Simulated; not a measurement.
**The alpha-Ga2S3 ferroelectric layer monolayer under a gate**

How does the alpha-Ga2S3 ferroelectric layer monolayer take up charge from its gate?

Method: plane-wave DFT, PBE-D3(BJ), built-in PAW.

## 1. The starting structure

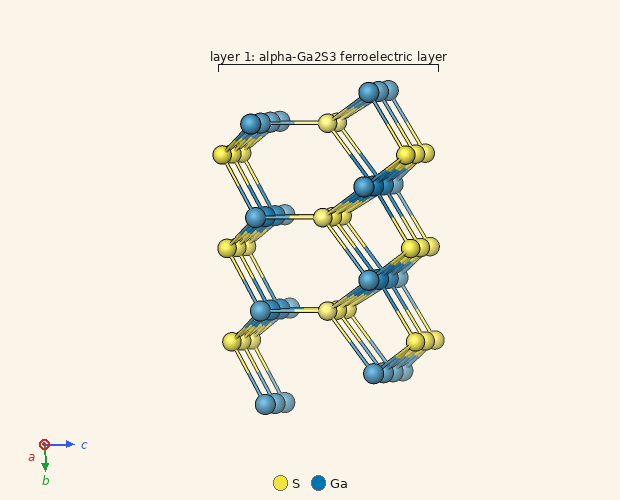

Start, viewed from the side, with the c axis across the page; sulfur yellow, gallium blue. 2×2×1 cells are drawn. Some periodic images of atoms are drawn too.

The cell holds 5 atoms: 3 S and 2 Ga. Cell: a = 3.650 Å, b = 3.650 Å, c = 43.404 Å, α = 90.0°, β = 90.0°, γ = 120.0°. Vacuum lies along c.

## 2. Relaxation

The starting cell is a guess, so the in-plane lattice and the atoms are relaxed first, with the slab cut off from its images along the normal.

input.yaml

```yaml
crystal:
  lattice:
    - [3.65, 0.0, 0.0]
    - [-1.825, 3.1609927238, 0.0]
    - [0.0, 0.0, 43.4042854862]
  atoms:
    - { symbol: S, position: [0.0, 0.0, 0.4285291139] }
    - { symbol: Ga, position: [0.3333333333, 0.6666666667, 0.454505918] }
    - { symbol: S, position: [0.3333333333, 0.6666666667, 0.5068049013] }
    - { symbol: Ga, position: [0.6666666667, 0.3333333333, 0.5426718865] }
    - { symbol: S, position: [0.0, 0.0, 0.5714708861] }
  periodic: [true, true, false]
kpoints:
  mp_grid: { grid: [12, 12, 1] }
hamiltonian:
  xc: pbe
  dispersion: d3bj
scf:
  occupations: { method: fermi_dirac, width: 0.05 }
  convergence: { dr2_threshold: 1.0e-09 }
relax:
  f_tol: 0.004
  max_steps: 90
  cell: {}
output:
  write_potential: true
  write_density: true
  volumetric_format: npy
```

Run with:

```bash
dft run input.yaml --threads 4 --pin off --max-ram 16384MiB --backend cpu --events-out ev --progress --plain --runs-dir out
```

Numbers of over 12 decimals in the logs are rounded to 6 here.

Log:

```text
Warning: relax.cell: scf.convergence.dr2_threshold = 1e-9 eV is looser than the 1.90418979045e-10 eV advised for a relaxation that steers and ends on the stress (1e-10 eV for each atom of the cell: 5, times the square of relax.cell.stress_2d_tol = 0.05 N/m over 16.2 Å (the atoms' height at the walk's start and 5 Å past either face), 3.086e-2 GPa, over a crystal's default 0.05). What an SCF threshold leaves in a stress goes as its square root, and in the free energy as the threshold itself, and one threshold admits the most on a small cell: [figures from the program's tests cut] Set scf.convergence.dr2_threshold to 1.90418979045e-10 eV or tighter. [rest of the remark cut]
Engine: dft, aarch64-unknown-linux-gnu
Pseudopotentials: kind: paw
Pseudopotential: S, paw, valence charge 6, recommended cutoff 420 eV (normal), S.paw
Pseudopotential: Ga, paw, valence charge 13, recommended cutoff 420 eV (normal), Ga.paw
Functional definition: PBE
  parameter kappa = 0.804
  parameter beta = 0.066725
  exchange = pbe_x(kappa = kappa, mu = beta*pi^2/3)
  correlation = pbe_c(beta = beta)
Crystal: 5 atoms, lattice volume = 500.782 Å³
Basis set: ecut = 420 eV, 9649 PW (Γ), exchange–correlation on 50×50×600 points (8 copies of the dense FFT grid, shifted against one another)
Bands: 27, of which v1, the nominal top of the filled ones, is band 22 counted from 1 (21 counted from 0)
Symmetry: 6 space group operations
Space group: P3m1 (ITA 156), of the structure as read, at distance tolerance 7.9e-5 Å
k-points: 19 of 144 (time reversal used)
Non-local potential: S, projectors of the file, l = 0: 2, l = 1: 2, l = 2: 2
Non-local potential: Ga, projectors of the file, l = 0: 2, l = 1: 2, l = 2: 3, l = 3: 1
PAW form: soft (Blöchl's): semilocal exchange-correlation on the pseudo side does not see the compensation charge
PAW one-centre angular grid: S, 110 points (default); XC on 64 Gauss nodes
PAW one-centre angular grid: Ga, 590 points (default); XC on 64 Gauss nodes
Initial density: superposition of atomic densities (neutral atoms: chi_scale 0, normalization atom), corrected by the library's trained network
Initial wavefunctions: pseudopotential atomic-orbital guess
Functional: x = pbe(κ = 0.804, μ = 0.219515), c = pbe(β = 0.066725)
SCF iter   1: F=—  HF=-10276.291381 eV  |F-HF|=—  |Δ(HF+E_count)|=         —  Δρ=9.28e-4  dr2=5.02e-2  ethr=1.77e-3  ⟨swp⟩=12.2  Hψ=3593  notcnv=0
preconditioner: auto → Resta (q_TF=auto, 1.819 Å⁻¹)  ε∞=1.7  [insulator: Δε(μ)=1.601 eV  Ē_g=13.443 eV  σ=0.050 eV  W_gap=1.00  n_scr=24 (ndim 8)  ℏωp=11.0 eV  f_vac=0.771  D(μ)=0.00/eV (n_scr^D=0)  ε∞_Penn≈1.7  vacuum switching on, ρ_ref=1.3e-2 e/Å³]
SCF iter   2: F=—  HF=-10276.308721 eV  |F-HF|=—  |Δ(HF+E_count)|=   1.73e-2  Δρ=1.80e-3  dr2=2.57e-1  ethr=1.14e-4  ⟨swp⟩=4.8  Hψ=1361  notcnv=0  defer=11
SCF iter   3: F=—  HF=-10276.285989 eV  |F-HF|=—  |Δ(HF+E_count)|=   2.27e-2  Δρ=3.08e-4  dr2=1.40e-3  ethr=1.14e-4  ⟨swp⟩=3.7  Hψ=873  notcnv=0  defer=9
SCF iter   4: F=—  HF=-10276.286182 eV  |F-HF|=—  |Δ(HF+E_count)|=   1.93e-4  Δρ=1.64e-4  dr2=3.36e-4  ethr=3.18e-6  ⟨swp⟩=3.3  Hψ=1446  notcnv=0  defer=8
SCF iter   5: F=—  HF=-10276.286330 eV  |F-HF|=—  |Δ(HF+E_count)|=   1.49e-4  Δρ=6.06e-5  dr2=1.21e-5  ethr=7.65e-7  ⟨swp⟩=2.4  Hψ=729  notcnv=0  defer=8
SCF iter   6: F=—  HF=-10276.286298 eV  |F-HF|=—  |Δ(HF+E_count)|=   3.23e-5  Δρ=3.28e-5  dr2=3.63e-6  ethr=2.75e-8  ⟨swp⟩=2.8  Hψ=1092  notcnv=0  defer=8
SCF iter   7: F=—  HF=-10276.286293 eV  |F-HF|=—  |Δ(HF+E_count)|=   4.45e-6  Δρ=8.01e-6  dr2=3.45e-7  ethr=8.25e-9  ⟨swp⟩=3.3  Hψ=1209  notcnv=0  defer=8
SCF iter   8: F=—  HF=-10276.286294 eV  |F-HF|=—  |Δ(HF+E_count)|=   3.99e-7  Δρ=2.24e-6  dr2=2.77e-8  ethr=7.84e-10  ⟨swp⟩=2.9  Hψ=1080  notcnv=0  defer=8
SCF iter   9: F=—  HF=-10276.286294 eV  |F-HF|=—  |Δ(HF+E_count)|=   6.94e-8  Δρ=9.53e-7  dr2=9.05e-9  ethr=6.30e-11  ⟨swp⟩=2.8  Hψ=1083  notcnv=0  defer=8
SCF iter  10: F=-10276.286294 eV  HF=-10276.286294 eV  |F-HF|=4.93e-9  |Δ(HF+E_count)|=   1.75e-8  Δρ=2.92e-7  dr2=6.08e-10  ethr=2.27e-12  ⟨swp⟩=8.8  Hψ=4537  notcnv=0
SCF 1 converged in 10 iterations: F = -10276.286294 eV  dr2 = 6.08e-10
  greatest PAW one-centre occupation: 0.996 electrons in one spin orbital (limit 2), on the Ga atom at site 3 (counted from 0), in its partial waves of l = 2
relax step   1: F+E_penalty+E_count = -10276.28629396 eV  Δ(F+E_penalty+E_count) = +0.000e0 eV  max|allowed force component| = 1.054e0 eV/Å  Δτ_max = 0.0000 Å  P = -3.413 N/m  Ω = 500.782 Å³  fix = [c, alpha, beta]  reactions: c +0.000 N/m  (10 SCF iters, accepted)
Crystal: 5 atoms, lattice volume = 501.247 Å³
Basis set: ecut = 420 eV, 9673 PW (Γ), exchange–correlation on 50×50×600 points (8 copies of the dense FFT grid, shifted against one another)
Initial density: handed on by an earlier stage of this run
Initial wavefunctions: those handed on with the density
iter 1 solved again at ethr=1.50e-4 eV; its pass at ethr=3.10e-3 eV (dr2=6.59e-2 eV) is discarded
SCF iter   1: F=—  HF=-10276.412238 eV  |F-HF|=—  |Δ(HF+E_count)|=         —  Δρ=4.78e-3  dr2=7.33e-2  ethr=1.50e-4  ⟨swp⟩=2.1  Hψ=3871  notcnv=0
preconditioner: auto → Resta (q_TF=auto, 1.819 Å⁻¹)  ε∞=1.6  [insulator: Δε(μ)=1.637 eV  Ē_g=13.675 eV  σ=0.050 eV  W_gap=1.00  n_scr=24 (ndim 8)  ℏωp=11.0 eV  f_vac=0.779  D(μ)=0.00/eV (n_scr^D=0)  ε∞_Penn≈1.6  vacuum switching on, ρ_ref=1.4e-2 e/Å³]
SCF iter   2: F=—  HF=-10276.401813 eV  |F-HF|=—  |Δ(HF+E_count)|=   1.04e-2  Δρ=2.17e-3  dr2=2.02e-2  ethr=1.50e-4  ⟨swp⟩=3.7  Hψ=1007  notcnv=0  defer=2
SCF iter   3: F=—  HF=-10276.401275 eV  |F-HF|=—  |Δ(HF+E_count)|=   5.38e-4  Δρ=1.24e-3  dr2=1.76e-2  ethr=4.59e-5  ⟨swp⟩=3.8  Hψ=1032  notcnv=0  defer=3
SCF iter   4: F=—  HF=-10276.400171 eV  |F-HF|=—  |Δ(HF+E_count)|=   1.10e-3  Δρ=4.31e-4  dr2=9.98e-3  ethr=4.00e-5  ⟨swp⟩=2.7  Hψ=830  notcnv=0  defer=11
SCF iter   5: F=—  HF=-10276.399227 eV  |F-HF|=—  |Δ(HF+E_count)|=   9.44e-4  Δρ=1.70e-4  dr2=1.16e-4  ethr=2.27e-5  ⟨swp⟩=2.2  Hψ=631  notcnv=0  defer=11
SCF iter   6: F=—  HF=-10276.399277 eV  |F-HF|=—  |Δ(HF+E_count)|=   5.02e-5  Δρ=8.53e-5  dr2=3.06e-5  ethr=2.63e-7  ⟨swp⟩=3.1  Hψ=1057  notcnv=0  defer=11
SCF iter   7: F=—  HF=-10276.399255 eV  |F-HF|=—  |Δ(HF+E_count)|=   2.21e-5  Δρ=1.93e-5  dr2=1.35e-6  ethr=6.95e-8  ⟨swp⟩=2.9  Hψ=994  notcnv=0  defer=11
SCF iter   8: F=—  HF=-10276.399234 eV  |F-HF|=—  |Δ(HF+E_count)|=   2.08e-5  Δρ=4.94e-6  dr2=2.50e-7  ethr=3.07e-9  ⟨swp⟩=2.9  Hψ=1106  notcnv=0  defer=13
[...]
SCF iter   7: F=—  HF=-10276.428638 eV  |F-HF|=—  |Δ(HF+E_count)|=   1.60e-6  Δρ=1.08e-5  dr2=9.85e-7  ethr=1.47e-8  ⟨swp⟩=3.1  Hψ=971  notcnv=0  defer=1
SCF iter   8: F=—  HF=-10276.428617 eV  |F-HF|=—  |Δ(HF+E_count)|=   2.08e-5  Δρ=3.59e-6  dr2=4.42e-8  ethr=2.24e-9  ⟨swp⟩=2.7  Hψ=1000  notcnv=0  defer=1
SCF iter   9: F=—  HF=-10276.428617 eV  |F-HF|=—  |Δ(HF+E_count)|=   2.60e-8  Δρ=1.33e-6  dr2=7.01e-9  ethr=1.01e-10  ⟨swp⟩=3.1  Hψ=1137  notcnv=0  defer=1
SCF iter  10: F=-10276.428617 eV  HF=-10276.428617 eV  |F-HF|=4.60e-10  |Δ(HF+E_count)|=   1.79e-9  Δρ=2.91e-7  dr2=3.06e-10  ethr=2.27e-12  ⟨swp⟩=9.5  Hψ=4645  notcnv=0
SCF 3 converged in 10 iterations: F = -10276.428617 eV  dr2 = 3.06e-10
relax step   3: F+E_penalty+E_count = -10276.42861709 eV  Δ(F+E_penalty+E_count) = -2.938e-2 eV  max|allowed force component| = 9.875e-2 eV/Å  Δτ_max = 0.0497 Å  P = -0.670 N/m  Ω = 493.268 Å³  energy of the carried Pulay correction = +2.995e-4 eV  fix = [c, alpha, beta]  reactions: c -0.000 N/m  (10 SCF iters, accepted)
[...]
relax step   4: F+E_penalty+E_count = -10276.43145577 eV  Δ(F+E_penalty+E_count) = -2.839e-3 eV  max|allowed force component| = 2.954e-2 eV/Å  Δτ_max = 0.0084 Å  P = -0.079 N/m  Ω = 489.041 Å³  energy of the carried Pulay correction = +4.699e-4 eV  fix = [c, alpha, beta]  reactions: c -0.000 N/m  (9 SCF iters, accepted)
[...]
relax step   5: F+E_penalty+E_count = -10276.43130168 eV  Δ(F+E_penalty+E_count) = +1.541e-4 eV  max|allowed force component| = 7.355e-2 eV/Å  Δτ_max = 0.0053 Å  P = -0.098 N/m  Ω = 488.550 Å³  energy of the carried Pulay correction = +4.898e-4 eV  fix = [c, alpha, beta]  (8 SCF iters, rejected (line search))
[...]
relax step   6: F+E_penalty+E_count = -10276.43161384 eV  Δ(F+E_penalty+E_count) = -1.581e-4 eV  max|allowed force component| = 7.022e-3 eV/Å  Δτ_max = 0.0027 Å  P = -0.017 N/m  Ω = 488.476 Å³  energy of the carried Pulay correction = +4.928e-4 eV  fix = [c, alpha, beta]  reactions: c -0.000 N/m  (8 SCF iters, accepted)
[...]
relax step   7: F+E_penalty+E_count = -10276.43161978 eV  Δ(F+E_penalty+E_count) = -5.937e-6 eV  max|allowed force component| = 1.281e-3 eV/Å  Δτ_max = 0.0003 Å  P = -0.002 N/m  Ω = 488.388 Å³  energy of the carried Pulay correction = +4.963e-4 eV  fix = [c, alpha, beta]  reactions: c -0.000 N/m  (6 SCF iters, accepted)
Initial wavefunctions: pseudopotential atomic-orbital guess (no wavefunctions were taken with the density)
iter 1 solved again at ethr=4.12e-7 eV; its pass at ethr=3.10e-3 eV (dr2=1.81e-4 eV) is discarded
SCF iter   1: F=—  HF=-10276.431200 eV  |F-HF|=—  |Δ(HF+E_count)|=         —  Δρ=1.23e-5  dr2=2.49e-7  ethr=4.12e-7  ⟨swp⟩=5.1  Hψ=5942  notcnv=0
eigensolver tolerance schedule: the retry pair's looser diagonalisation over-reported the residual by 726.77 of it (diagonalisation noise at 0.11 of the residual, at the tolerance the schedule requests for it); recorded, not acted on — ethr = c·dr2/N_el stays at c = 1.0e-1
SCF iter   2: F=—  HF=-10276.431101 eV  |F-HF|=—  |Δ(HF+E_count)|=   9.87e-5  Δρ=1.09e-5  dr2=2.51e-7  ethr=5.66e-10  ⟨swp⟩=3.9  Hψ=1501  notcnv=0
SCF iter   3: F=—  HF=-10276.431101 eV  |F-HF|=—  |Δ(HF+E_count)|=   9.00e-8  Δρ=1.90e-6  dr2=9.39e-8  ethr=5.66e-10  ⟨swp⟩=2.0  Hψ=862  notcnv=0
SCF iter   4: F=—  HF=-10276.431101 eV  |F-HF|=—  |Δ(HF+E_count)|=   6.39e-9  Δρ=1.70e-6  dr2=2.11e-7  ethr=2.13e-10  ⟨swp⟩=2.7  Hψ=1050  notcnv=0
SCF iter   5: F=—  HF=-10276.431101 eV  |F-HF|=—  |Δ(HF+E_count)|=   2.13e-8  Δρ=3.72e-7  dr2=2.01e-9  ethr=2.13e-10  ⟨swp⟩=2.4  Hψ=656  notcnv=0
SCF iter   6: F=-10276.431101 eV  HF=-10276.431101 eV  |F-HF|=2.00e-11  |Δ(HF+E_count)|=  3.37e-10  Δρ=2.01e-7  dr2=2.03e-10  ethr=2.27e-12  ⟨swp⟩=15.6  Hψ=4888  notcnv=0
SCF 8 converged in 6 iterations: F = -10276.431101 eV  dr2 = 2.03e-10
relax step   8: F+E_penalty+E_count = -10276.43110093 eV  Δ(F+E_penalty+E_count) = +5.189e-4 eV  max|allowed force component| = 1.306e-3 eV/Å  Δτ_max = 0.0000 Å  P = -0.000 N/m  Ω = 488.388 Å³  fix = [c, alpha, beta]  reactions: c -0.000 N/m  stress off target by 9.63e-5 N/m on what of the cell is left free  SCF on the basis re-selected at this cell (its energy is not comparable with the rows above)  (6 SCF iters)
basis re-selected at this cell: Δ(F+E_penalty+E_count) = +5.189e-4 eV, ΔP = +0.002 N/m vs the last step (what re-selecting the basis moved, of the pressure what is left beyond the Pulay correction that the steps carried, after the strain that the cell walked since its last selection, with what the two solves' SCF thresholds leave and, on support functions, any second-order correction that the steps lacked; it is no m [...]
WARN: The output density's exchange-correlation potential varies sharply where the density is thin. Do not read a vacuum level from v_tot or v_xc, or from such a field of the output density. On a cell that repeats whose density bears no net charge and no dipole along the vacuum's axis use v_es (v_loc + v_h of the components); under efield.dipole_correction with no amplitude use v_es + v_field, which holds any externa [...]
SCF converged after 6 iterations
Free energy (F): -10276.431101 eV
Harris-Foulkes:  -10276.431101 eV  (|F-HF|=2.00e-11)
Internal energy: -10276.431101 eV  (E = F + TS)
E sigma→0 (E₀):  -10276.431101 eV
Fermi energy:    -5.146153 eV
--- Per-component energies (eV) ---
  E_band       = -685.388823
  E_kinetic    = 551.146134
  E_local      = -134545.184287  (includes V_loc(G=0)·N_el)
  E_nonlocal   = 941.110761
  E_hartree    = 66796.525020
  E_xc         = -427.603265
  E_vxc        = -376.052481  (∫ρ·V_xc dr)
  E_paw        = -5785.725362  (= ΣΔE_a)
  E_vpaw       = -849.457161  (= ΣTr[D̂ρ^β])
  E_aug_tail   = -0.000211  (compensation charges beyond the density's cutoff)
  E_ewald      = 62194.507721
  E_disp       = -1.207611  (pairwise vdW)
  E_smearing   = -0.000000  (= −TS)
  E_closure    = -0.000000  (closes the sum)
  Σ components = -10276.431101   (vs F -10276.431101, Δ=0.00e0)
--- Forces (eV/Å), atoms counted from 1 ---
  atom   1  S      0.00000000    -0.00000000     0.00042058
  atom   2  Ga     0.00000000     0.00000000    -0.00130597
  atom   3  S      0.00000000    -0.00000000     0.00105324
  atom   4  Ga     0.00000000     0.00000000    -0.00018456
  atom   5  S      0.00000000     0.00000000     0.00001550
  max |Σ_I F_I| component: 1.21e-6 eV/Å
--- 2D stress c σ (N/m, compression-positive) ---
       -0.000096      -0.000000      -0.000000
       -0.000000      -0.000096      -0.000000
       -0.000000      -0.000000      -0.000000
  P = ½ c Tr σ = -0.0001 N/m
--- Band table (eV; the first three rows and the last of 19) ---
  k-point 0: bands = [... 18 lower, -6.3804, -6.3804, -6.2699, -6.2699, -4.2987, -2.9637, -1.5581, -1.1508, ... 1 higher]
  k-point 1: bands = [... 18 lower, -6.9400, -6.6807, -6.4378, -6.1159, -3.9126, -2.6542, -1.4832, -1.1432, ... 1 higher]
  k-point 2: bands = [... 18 lower, -7.2689, -7.1044, -6.8528, -6.0724, -3.4136, -2.5565, -1.7556, -0.7714, ... 1 higher]
  k-point 18: bands = [... 18 lower, -8.8535, -8.5249, -7.9901, -6.4805, -3.5436, -2.7806, -1.3266, -0.3807, ... 1 higher]
  the weakly bound empty levels are not read free of the cell's end (no_gap_told)
--- Relaxed structure (7 steps of the walk, 6 accepted, 1 SCFs on fresh bases) ---
  F+E_penalty+E_count = -10276.43110093 eV   max|allowed force component| = 1.306e-3 eV/Å   (the final SCF, on the basis selected at the relaxed cell)
  cell:  # Å, volume = 488.3882 Å³
    - [3.604549, 0.0, 0]
    - [-1.802275, 3.121631, 0]
    - [0, 0, 43.4042854862]
  atoms:
    - { symbol: S, position: [-1.4802973661453342e-17, -3.3306690739077814e-17, 0.431367] }
    - { symbol: Ga, position: [0.333333, 0.666667, 0.455812] }
    - { symbol: S, position: [0.333333, 0.666667, 0.506554] }
    - { symbol: Ga, position: [0.666667, 0.333333, 0.541917] }
    - { symbol: S, position: [-1.4802973661453342e-17, -3.3306690739077814e-17, 0.568332] }
```

The job ended after 57 s (4 threads of Arm Neoverse V1, shared host; peak memory 0.82 GiB; 3.7 min of CPU time).

The steps of the relaxation:

```
step  energy less that of the first step (eV)  largest force component (eV/Å)  volume (Å³)
   1                                   0.0000                          1.0536       500.78
   2                                  -0.1129                          0.5835       501.25
   3                                  -0.1423                          0.0987       493.27
   4                                  -0.1452                          0.0295       489.04
   5                                  -0.1450                          0.0736       488.55
   6                                  -0.1453                          0.0070       488.48
   7                                  -0.1453                          0.0013       488.39
  8*                                  -0.1448                          0.0013       488.39
```

Relaxation steps marked * repeat the geometry before them on a plane-wave basis chosen anew for their cell, so energy and pressure can jump there. Relaxation step 5 was tried and not accepted.

The run keeps the 6 symmetry operations that it works with, so distortions that break them were not tested.

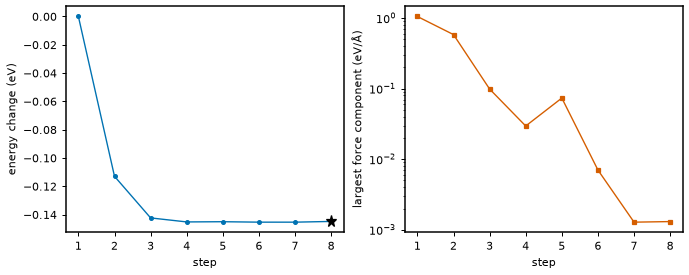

Energy and largest force along the relaxation. Stars mark steps on a basis chosen anew.

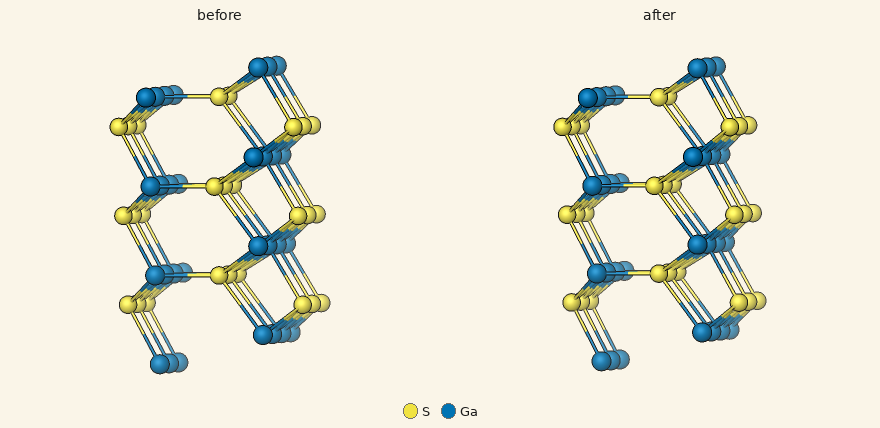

The structure before and after the relaxation, drawn at the same scale.

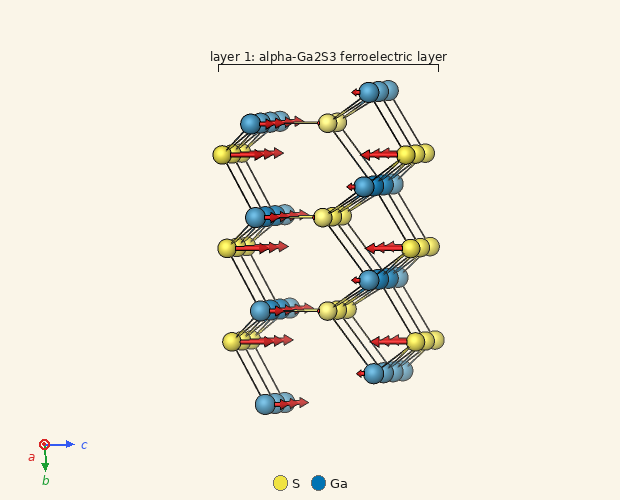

Displacements in the relaxation, exaggerated, measured against the changing cell; the longest in the cell stands for 0.14 Å. 2×2×1 cells are drawn. Some periodic images of atoms are drawn too.

```
cell as run  before  after  change
      a (Å)   3.650  3.605  -1.2 %
      b (Å)   3.650  3.605  -1.2 %
```

The atoms that moved most (Å, along periodic axes as changes of fractional coordinates times the final cell, across vacuum about the mean position):

```
atom     dx     dy      dz  length
  S5  0.000  0.000  -0.136   0.136
  S1  0.000  0.000   0.123   0.123
 Ga2  0.000  0.000   0.057   0.057
 Ga4  0.000  0.000  -0.033   0.033
  S3  0.000  0.000  -0.011   0.011
```

Final coordinates:

```xyz
5
Lattice="3.6045 0.0000 0.0000 -1.8023 3.1216 0.0000 0.0000 0.0000 43.4043" Properties=species:S:1:pos:R:3
S     0.0000    0.0000   18.7232
Ga    0.0000    2.0811   19.7842
S     0.0000    2.0811   21.9866
Ga    1.8023    1.0405   23.5215
S     0.0000    0.0000   24.6681
```

The lattice constant a goes from 3.650 to 3.605 Å.

[end of part 1 of 4]

[Logs are printed without paths, hosts, clocks, repeated set-up lines and the standing remarks that a program may print on its own settings, such as how far it seeks lower states.]

[Hosts, paths, dates, database ids (printed as entryN), source tags and the programs' standing remarks are cut or masked in the printed files.]

[Maps of the electrostatic potential energy from the program leave out the sawtooth potential of an applied field or a dipole correction, so their vacuum need not be flat; planar profiles and work functions include it.]
